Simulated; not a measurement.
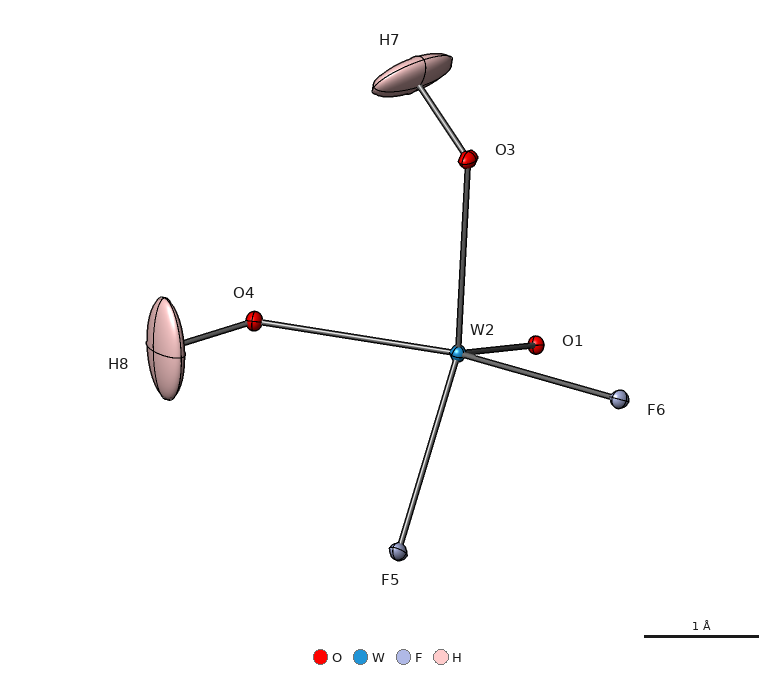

Displacement ellipsoids at the 50 % level, from the internal vibrations of the free molecule (harmonic, no overall translation or rotation; no half-axis is drawn under 0.075 Å). Charge 0, singlet. Vibrations computed with RKS PBE0-D4/def2-TZVP, core potentials on W. Temperature: 100 K.

Question: Which atom has the largest mean-square displacement?

Answer: H8, with U_eq = 0.0446 Å².

Question: Does H8 move more along its bond or across it?

Answer: Across it: the root-mean-square amplitude is 0.084 Å along the bond and up to 0.306 Å across, since bending and torsion are softer than stretching.

List U_eq and the three principal root-mean-square amplitudes for each kind of atom.

```json
{"atom": "O1", "U_eq (Å²)": "0.0021", "rms amplitudes (Å)": "0.032, 0.050, 0.053"}
{"atom": "W2", "U_eq (Å²)": "0.00009", "rms amplitudes (Å)": "0.009, 0.010, 0.010"}
{"atom": "O3", "U_eq (Å²)": "0.0032", "rms amplitudes (Å)": "0.038, 0.050, 0.076"}
{"atom": "O4", "U_eq (Å²)": "0.0031", "rms amplitudes (Å)": "0.038, 0.056, 0.068"}
{"atom": "F5", "U_eq (Å²)": "0.0032", "rms amplitudes (Å)": "0.036, 0.049, 0.077"}
{"atom": "F6", "U_eq (Å²)": "0.0030", "rms amplitudes (Å)": "0.036, 0.054, 0.068"}
{"atom": "H7", "U_eq (Å²)": "0.0375", "rms amplitudes (Å)": "0.080, 0.170, 0.278"}
{"atom": "H8", "U_eq (Å²)": "0.0446", "rms amplitudes (Å)": "0.080, 0.185, 0.306"}
```

The PBE0-D4/def2-TZVP vibrational analysis behind this (8 atoms in its input) needed 2.4 min of wall time on 4 threads (processor not recorded). The program was a development build.
